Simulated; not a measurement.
## What other settings do to the phonons of CaSbCN (built on the sites of a database entry of CaCN2)

Aim: a phonon run on CaSbCN (built on the sites of a database entry of CaCN2) at the usual settings, then tests of other inputs against it.

Calculated with an electronic-structure code; DFT PBEsol, scalar-relativistic, plane waves, PAW.

The structure was built from a prototype and need not be the compound's stable phase.

**1. The structure**

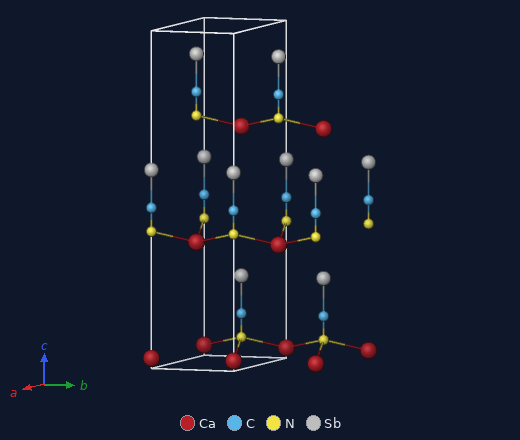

The starting structure, seen from a free direction (calcium red, carbon blue, nitrogen yellow, antimony light grey). 1×2×1 cells are drawn. This picture shows the conventional cell, with its axes. Bonds to atoms that aren't drawn are left out. Some periodic images of atoms are drawn too.

As a file:

```
Ca C N Sb
1.0
     2.11277    1.21981    5.83511
    -2.11277    1.21981    5.83511
     0.00000   -2.43961    5.83511
Ca C N Sb
1 1 1 1
Cartesian
  0.0000 0.0000 -0.5368
  0.0000 0.0000 9.1777
  0.0000 0.0000 10.4050
  0.0000 0.0000 7.2121
```

**2. Modes at Γ**

The cell comes from relaxations at this level that are not shown. The zone centre comes first: it holds the modes that light can see, as far as symmetry allows. The response to a homogeneous field gives the Born charges and the dielectric tensor.

Contents of input.yaml:

```yaml
crystal:
  lattice:
    - [2.1127676992, 1.2198069999, 5.8351142868]
    - [-2.1127676992, 1.2198069999, 5.8351142868]
    - [0.0, -2.4396139998, 5.8351142868]
  atoms:
    - { symbol: Ca, position: [-0.0306654398, -0.0306654398, -0.0306654398] }
    - { symbol: C, position: [0.5242775685, 0.5242775685, 0.5242775685] }
    - { symbol: "N", position: [0.5943920922, 0.5943920922, 0.5943920922] }
    - { symbol: Sb, position: [0.4119957792, 0.4119957792, 0.4119957792] }
kpoints:
  mp_grid: { grid: [9, 9, 9] }
hamiltonian:
  xc: pbesol
scf:
  occupations: { method: fixed }
output:
  eigenvalues: true
phonons:
  method: dfpt
  dielectric: true
  rigid_motions: translations
```

Launch:

```sh
dft run input.yaml --threads 8 --pin off --max-ram 14336MiB --backend cpu --events-out ev --progress --plain --runs-dir out
```

Numbers of over 12 decimals in the logs are rounded to 6 here.

Output:

```text
Engine: dft, x86_64-unknown-linux-gnu
Pseudopotentials: kind: paw
Pseudopotential: Ca, paw, valence charge 10, recommended cutoff 420 eV (normal), Ca.paw
Pseudopotential: C, paw, valence charge 4, recommended cutoff 420 eV (normal), C.paw
Pseudopotential: N, paw, valence charge 5, recommended cutoff 420 eV (normal), N.paw
Pseudopotential: Sb, paw, valence charge 15, recommended cutoff 420 eV (normal), Sb.paw
Functional definition: PBEsol
  exchange = pbesol_x
  correlation = pbesol_c
Crystal: 4 atoms, lattice volume = 90.228 Å³
Basis set: ecut = 420 eV, 1771 PW (Γ), exchange–correlation on 90×90×90 points (8 copies of the dense FFT grid, shifted against one another)
Bands: 21, of which v1, the nominal top of the filled ones, is band 17 counted from 1 (16 counted from 0)
Symmetry: 6 space group operations
k-points: 205 of 729 (irreducible under 2 space group operations, time reversal used)
Non-local potential: Ca, projectors of the file, l = 0: 3, l = 1: 2, l = 2: 2
Non-local potential: C, projectors of the file, l = 0: 2, l = 1: 2, l = 2: 1
Non-local potential: N, projectors of the file, l = 0: 2, l = 1: 2, l = 2: 1
Non-local potential: Sb, projectors of the file, l = 0: 2, l = 1: 2, l = 2: 2, l = 3: 2
PAW form: soft (Blöchl's): semilocal exchange-correlation on the pseudo side does not see the compensation charge
PAW frozen core: Ca, regenerated for the run's functional, and the local potential with it (the file was generated under x = pbe(κ = 0.804, μ = 0.219515), c = pbe(β = 0.066725))
PAW frozen core: C, regenerated for the run's functional, and the local potential with it (the file was generated under x = pbe(κ = 0.804, μ = 0.219515), c = pbe(β = 0.066725))
PAW frozen core: N, regenerated for the run's functional, and the local potential with it (the file was generated under x = pbe(κ = 0.804, μ = 0.219515), c = pbe(β = 0.066725))
PAW frozen core: Sb, regenerated for the run's functional, and the local potential with it (the file was generated under x = pbe(κ = 0.804, μ = 0.219515), c = pbe(β = 0.066725))
PAW one-centre angular grid: Ca, 110 points (default); XC on 64 Gauss nodes
PAW one-centre angular grid: C, 110 points (default); XC on 64 Gauss nodes
PAW one-centre angular grid: N, 110 points (default); XC on 64 Gauss nodes
PAW one-centre angular grid: Sb, 590 points (default); XC on 64 Gauss nodes
Initial density: superposition of atomic densities (neutral atoms: chi_scale 0, normalization atom), corrected by the library's trained network
Initial wavefunctions: pseudopotential atomic-orbital guess
Functional: x = pbesol(κ = 0.804, μ = 0.123457), c = pbesol(β = 0.046)
SCF iter   1: F=—  HF=-8827.125598 eV  |F-HF|=—  |Δ(HF+E_count)|=         —  Δρ=6.43e-3  dr2=6.27e-2  ethr=1.77e-3  ⟨swp⟩=5.0  Hψ=18933  notcnv=0  defer=332
preconditioner: auto → Resta (q_TF=auto, 2.319 Å⁻¹)  ε∞=4.7  [insulator: Δε(μ)=0.380 eV  Ē_g=7.637 eV  n_scr=22 (ndim 8)  ℏωp=14.6 eV  f_vac=0.083  ε∞_Penn≈4.7]
SCF iter   2: F=—  HF=-8827.116225 eV  |F-HF|=—  |Δ(HF+E_count)|=   9.37e-3  Δρ=2.66e-3  dr2=6.43e-3  ethr=1.84e-4  ⟨swp⟩=2.1  Hψ=7614  notcnv=0  defer=400
SCF iter   3: F=—  HF=-8827.116233 eV  |F-HF|=—  |Δ(HF+E_count)|=   7.79e-6  Δρ=1.15e-3  dr2=1.71e-3  ethr=1.89e-5  ⟨swp⟩=3.0  Hψ=6701  notcnv=0  defer=409
SCF iter   4: F=—  HF=-8827.116725 eV  |F-HF|=—  |Δ(HF+E_count)|=   4.92e-4  Δρ=3.69e-4  dr2=2.04e-4  ethr=5.03e-6  ⟨swp⟩=2.2  Hψ=5993  notcnv=0  defer=409
SCF iter   5: F=—  HF=-8827.117049 eV  |F-HF|=—  |Δ(HF+E_count)|=   3.25e-4  Δρ=1.21e-4  dr2=2.87e-5  ethr=6.00e-7  ⟨swp⟩=2.0  Hψ=5945  notcnv=0  defer=409
SCF iter   6: F=—  HF=-8827.117086 eV  |F-HF|=—  |Δ(HF+E_count)|=   3.65e-5  Δρ=5.80e-5  dr2=5.92e-6  ethr=8.45e-8  ⟨swp⟩=2.0  Hψ=5630  notcnv=0  defer=391
SCF iter   7: F=—  HF=-8827.117090 eV  |F-HF|=—  |Δ(HF+E_count)|=   4.57e-6  Δρ=3.06e-5  dr2=2.04e-6  ethr=1.74e-8  ⟨swp⟩=2.0  Hψ=5763  notcnv=0  defer=194
SCF iter   8: F=—  HF=-8827.117106 eV  |F-HF|=—  |Δ(HF+E_count)|=   1.53e-5  Δρ=7.25e-6  dr2=6.76e-8  ethr=5.99e-9  ⟨swp⟩=2.0  Hψ=5287  notcnv=0  defer=124
SCF iter   9: F=—  HF=-8827.117106 eV  |F-HF|=—  |Δ(HF+E_count)|=   5.88e-8  Δρ=1.94e-6  dr2=4.40e-9  ethr=1.99e-10  ⟨swp⟩=2.0  Hψ=5943  notcnv=0  defer=124
SCF iter  10: F=—  HF=-8827.117106 eV  |F-HF|=—  |Δ(HF+E_count)|=   4.95e-9  Δρ=5.09e-7  dr2=3.02e-10  ethr=1.29e-11  ⟨swp⟩=2.0  Hψ=6192  notcnv=0  defer=125
SCF iter  11: F=-8827.117106 eV  HF=-8827.117106 eV  |F-HF|=2.91e-11  |Δ(HF+E_count)|=  4.57e-10  Δρ=2.08e-7  dr2=5.48e-11  ethr=1.00e-12  ⟨swp⟩=11.6  Hψ=32692  notcnv=0
SCF 1 converged in 11 iterations: F = -8827.117106 eV  dr2 = 5.48e-11
  greatest PAW one-centre occupation: 0.996 electrons in one spin orbital (limit 2), on the Sb atom at site 3 (counted from 0), in its partial waves of l = 2
NSCF: frozen V_eff on 50 k-points
DFPT response loops at Γ: preconditioner auto → Resta (q_TF=auto, 2.319 Å⁻¹)  ε∞=13.6 (no band partly filled); β = 1.00, the filter's whole step (`scf.mixing.beta` (0.50) is not read by the response loops at its default; to damp them type it under 1.00, their step now; it binds the ground state too); Broyden in place of MSR1
── the response to a field inside a basis, on 12×12×12 k-points: an SCF that follows is theirs, and a resumed run solves both again ──
Bands: 18, of which v1, the nominal top of the filled ones, is band 17 counted from 1 (16 counted from 0)
k-points: 182
Initial density: handed on by an earlier stage of this run
Initial wavefunctions: pseudopotential atomic-orbital guess (no wavefunctions were taken with the density)
Eigensolver: Dense (182 Hₖ)
SCF iter   1: F=—  HF=-8827.114830 eV  |F-HF|=—  |Δ(HF+E_count)|=         —  Δρ=1.57e-4  dr2=4.97e-6  ethr=1.00e-1
preconditioner: auto → Resta (q_TF=auto, 2.319 Å⁻¹)  ε∞=5.9  [insulator: Δε(μ)=0.287 eV  Ē_g=6.575 eV  n_scr=22 (ndim 8)  ℏωp=14.6 eV  f_vac=0.086  ε∞_Penn≈5.9]
SCF iter   2: F=—  HF=-8827.114833 eV  |F-HF|=—  |Δ(HF+E_count)|=   3.02e-6  Δρ=7.84e-5  dr2=1.37e-6  ethr=1.46e-8
SCF iter   3: F=—  HF=-8827.114834 eV  |F-HF|=—  |Δ(HF+E_count)|=   1.22e-6  Δρ=2.95e-5  dr2=1.96e-7  ethr=4.03e-9
SCF iter   4: F=-8827.114834 eV  HF=-8827.114834 eV  |F-HF|=3.34e-9  |Δ(HF+E_count)|=   2.01e-7  Δρ=3.38e-6  dr2=1.33e-8  ethr=5.77e-10
SCF 1 converged in 4 iterations: F = -8827.114834 eV  dr2 = 1.33e-8
DFPT response loops at Γ: preconditioner auto → Resta (q_TF=auto, 2.319 Å⁻¹)  ε∞=14.5 (no band partly filled); β = 1.00, the filter's whole step (`scf.mixing.beta` (0.50) is not read by the response loops at its default; to damp them type it under 1.00, their step now; it binds the ground state too); Broyden in place of MSR1
SCF converged after 11 iterations
Free energy (F): -8827.117106 eV
Harris-Foulkes:  -8827.117106 eV  (|F-HF|=2.91e-11)
Internal energy: -8827.117106 eV  (E = F + TS)
E sigma→0 (E₀):  -8827.117106 eV
Fermi energy:    6.975079 eV
--- Per-component energies (eV) ---
  E_band       = -392.483755
  E_kinetic    = 701.951314
  E_local      = -3119.755289  (includes V_loc(G=0)·N_el)
  E_nonlocal   = 505.011200
  E_hartree    = 1253.648933
  E_xc         = -377.898405
  E_vxc        = -398.720272  (∫ρ·V_xc dr)
  E_paw        = -5556.095082  (= ΣΔE_a)
  E_vpaw       = -588.268654  (= ΣTr[D̂ρ^β])
  E_aug_tail   = 0.000090  (compensation charges beyond the density's cutoff)
  E_ewald      = -2234.479718
  E_core_change = 0.499851  (= ΣΔE_core)
  E_smearing   = -0.000000  (= −TS)
  E_closure    = 0.000000  (closes the sum)
  Σ components = -8827.117106   (vs F -8827.117106, Δ=0.00e0)
--- Band table (eV; the first three rows and the last of 205) ---
  k-point 0: bands = [... 13 lower, 0.7733, 2.0910, 6.0170, 6.0170, 7.8513, 8.5927, 9.2582, 9.2582]
  k-point 1: bands = [... 13 lower, 0.7710, 2.0550, 5.6661, 5.9853, 7.9947, 8.8458, 9.2484, 9.2605]
  k-point 2: bands = [... 13 lower, 0.7641, 1.9510, 5.0444, 5.9186, 8.0515, 8.9195, 9.1666, 9.5442]
  k-point 204: bands = [... 13 lower, 0.7092, 0.8257, 6.5723, 6.9088, 7.6374, 8.0271, 8.5435, 9.4641]
--- Phonons (Γ-DFPT): 8 representative perturbations + reference, on 205 of 729 k-points (Σ response iterations 27) ---
  k mesh reduced under 2 symmetry operations, with k and −k counted as one. Each operation leaves every solved perturbation unchanged. A smaller set is not considered because the run solves the response to a homogeneous field
  ASR residual: 3.168e-4 → 0.000e0 eV/Å²; symmetrization residual: 6.033e-6 eV/Å²
  ASR residual per site (eV/Å²): 1.15e-5 9.85e-5 3.17e-4 2.81e-5
  Γ frequencies (cm⁻¹): 0.00 0.00 0.00 66.68 66.68 141.87 192.48 192.48 348.06 348.06 529.05 1741.60
  ε∞ (high-frequency dielectric tensor):
        6.294843     0.000000     0.000000
        0.000000     6.294843    -0.000000
        0.000000    -0.000000    12.549162
  ε⁰ (static dielectric tensor: ions relaxed, cell fixed):
       10.318434     0.000000    -0.000000
        0.000000    10.318434    -0.000000
       -0.000000    -0.000000    29.946050
  ε⁰ − ε∞ (ionic part):
        4.023591     0.000000    -0.000000
        0.000000     4.023591    -0.000000
       -0.000000    -0.000000    17.396887
  softest optical mode at Γ: 66.68 cm⁻¹; the repairs (sum rule, projections) moved no ω² at Γ by more than (2.79 cm⁻¹)²
  Born effective charges Z* (e; rows j = field, columns β = displacement):
    site 0:
         2.45374   -0.00000   -0.00000
        -0.00000    2.45374   -0.00000
         0.00000   -0.00000    3.96154
    site 1:
        -0.92468    0.00000   -0.00000
         0.00000   -0.92468   -0.00000
         0.00000   -0.00000    6.13782
    site 2:
        -0.81356   -0.00000    0.00000
         0.00000   -0.81356    0.00000
        -0.00000    0.00000   -6.63632
    site 3:
        -0.71550   -0.00000    0.00000
         0.00000   -0.71550    0.00000
         0.00000    0.00000   -3.46305
  Z* charge neutrality: 1.874e-3 e pre-enforcement
  solved inside a basis spanned on kpoints, on 12×12×12 k-points transformed towards the longest dipole: ε∞ is read to err by 3.8e-2, Z* by 2.4e-2 e (field_mesh: kpoints solves on kpoints); Z* is corrected for what the basis lacks
  optical modes at Γ without the LO–TO term, one row a degenerate level:
      ω (cm⁻¹)  modes    IR ((D/Å)²/amu)
         66.68      2             0.0039
        141.87      1            13.8360
        192.48      2            12.5764
        348.06      2             0.0105
        529.05      1             0.5045
       1741.60      1           141.8672
  optical modes at Γ + LO–TO along q̂ = [1.0000, 0.0000, 0.0000]:
      ω (cm⁻¹)  modes    IR ((D/Å)²/amu)
         66.68      1             0.0019
         66.71      1             0.0006
        141.87      1            13.8360
        192.48      1             6.2882
        246.28      1             6.2846
        348.06      1             0.0053
        348.10      1             0.0102
        529.05      1             0.5045
       1741.60      1           141.8672
  optical modes at Γ + LO–TO along q̂ = [0.0000, 1.0000, 0.0000]:
      ω (cm⁻¹)  modes    IR ((D/Å)²/amu)
         66.68      1             0.0019
         66.71      1             0.0006
        141.87      1            13.8360
        192.48      1             6.2882
        246.28      1             6.2846
        348.06      1             0.0053
        348.10      1             0.0102
        529.05      1             0.5045
       1741.60      1           141.8672
  optical modes at Γ + LO–TO along q̂ = [0.0000, 0.0000, 1.0000]:
      ω (cm⁻¹)  modes    IR ((D/Å)²/amu)
         66.68      2             0.0039
        192.48      2            12.5764
        209.68      1            11.5608
        348.06      2             0.0105
        529.95      1             0.5072
       1817.31      1           144.1397
```

It took 82 s on 8 threads of Intel Xeon Platinum 8488C (Sapphire Rapids), shared host; peak memory 2.1 GiB.

Numbers from this step:

| Property | Result |
| --- | --- |
| gap on the k-mesh | 0.3226 eV |
| volume per atom | 22.56 Å³ |
| sum-rule residual before enforcement | 3.17e-4 eV/Å² |
| miss of the charge sum rule | 0.001874 e |
| estimated error of the dielectric tensor | 0.03848 |
| estimated error of the Born charges | 0.02430 e |
| point group | 3m |
| highest optical mode at the zone centre (no LO-TO term) | 1742 cm⁻¹ |
| lowest optical zone-centre mode | 66.68 cm⁻¹ |
| mean high-frequency dielectric constant | 8.380 |
| largest Born charge (third of the trace) | 2.956 e |
| mean static dielectric constant | 16.86 |
| top of the zone-centre spectrum with the field | 1817 cm⁻¹ |

Without the LO-TO term. Patterns of degenerate modes are one choice out of their space. Modes at Γ, with each element's share of the kinetic energy:

```
mode  frequency (cm⁻¹)  symmetry  Ca %  C %  N %  Sb %
   1               0.0  acoustic    21    6    7    65
   2               0.0  acoustic    21    6    7    65
   3               0.0  acoustic    21    6    7    65
   4              66.7         E    23   13   31    33
   5              66.7         E    23   13   31    33
   6             141.9        A1    79    1    2    19
   7             192.5         E    54   25   20     1
   8             192.5         E    54   25   20     1
   9             348.1         E     1   56   42     1
  10             348.1         E     1   56   42     1
  11             529.0        A1     0   32   51    17
  12            1741.6        A1     0   60   40     0
```

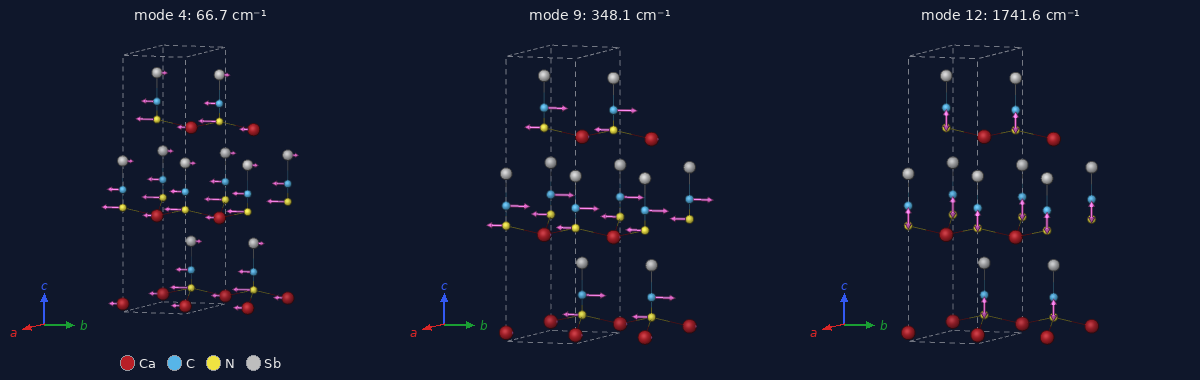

Displacement patterns of modes 4, 9 and 12 at Γ; arrows are exaggerated. Bonds to atoms that aren't drawn are left out. 1×2×1 conventional cells are drawn. Some periodic images of atoms are drawn too.

Before it was imposed, the acoustic sum rule was missed by 3.2e-4 eV/Å² and the charge sum rule by 0.0019 e. Small misses are needed for a sound result but don't prove that mesh and cutoff are converged. The lowest optical mode is real, 66.7 cm⁻¹.

[end of part 1 of 2]

[Logs are printed without paths, hosts, clocks, repeated set-up lines and the standing remarks that a program may print on its own settings, such as how far it seeks lower states.]

[Hosts, paths, dates, database ids (printed as entryN), source tags and the programs' standing remarks are cut or masked in the printed files.]
